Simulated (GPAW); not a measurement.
# Eigenchannels: Ge chain with a P atom on top of one atom

The transmission of a Ge chain with a P atom on top of one atom is taken apart here into eigenchannels, independent ways through the junction (PBE in GPAW, DZP basis). They are numbered by size at each energy, so that one number can stand for different waves at different energies. The atoms stand where they were built, without relaxation. Both spins are treated alike.

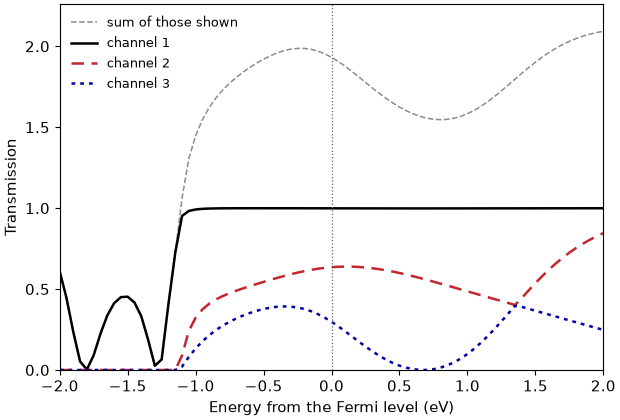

At the Fermi level channel 1, channel 2 and channel 3 pass 1.00, 0.64 and 0.30 of an electron wave for each spin. In this window channel 2 passes more than a tenth only from −1.05 eV on. The leads are straight, evenly spaced chains, which a free chain of such atoms needn't be.

Unless a measurement is named, the values are calculated.

Cost of the run (GPAW, transmission, PBE, LCAO, Ge11P, 12 atoms, k-mesh 1×1×3, basis dzp, transverse mesh 1×1): 27 s of wall time on 2 threads of Arm Neoverse V2, shared host.
